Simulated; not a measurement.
# Atoms in RbCl

RbCl, hexagonal, space group P6₃/mmc (No. 194); a = 5.549 Å and c = 6.487 Å. Cell and atoms were relaxed with PBEsol.

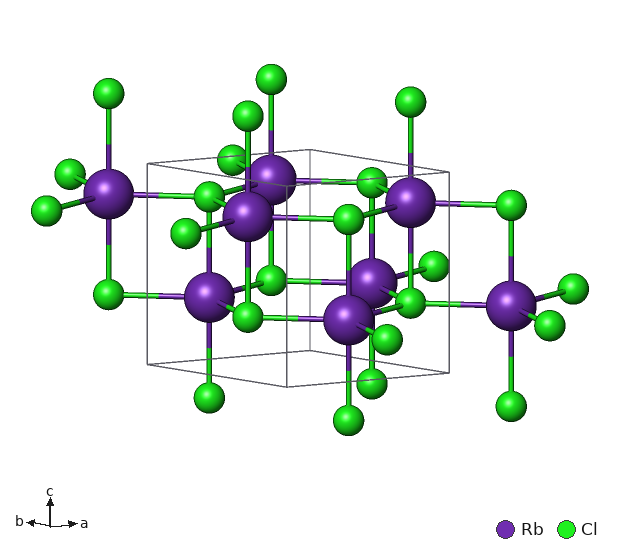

Thin lines mark the conventional cell. Atoms beyond the cell are drawn where they complete the neighbours of those inside.

Around each Rb lie five Cl, at the corners of a trigonal bipyramid, 3.20–3.24 Å away. The RbCl₅ trigonal bipyramids share edges and corners with one another. Each Cl is bound to five Rb. The bonds link all atoms into one three-dimensional net.

The conventional cell holds 2 formula units in 173.0 Å³, which makes a density of 2.32 g/cm³. The structure was constructed for the calculation and doesn't come from an experiment.

The run (cell relaxation, PBEsol, RbCl, 4 atoms, k-mesh 6×6×4, cutoff 420 eV) took 13 s on 4 threads of AMD EPYC 9R14 (Zen 4), shared host.
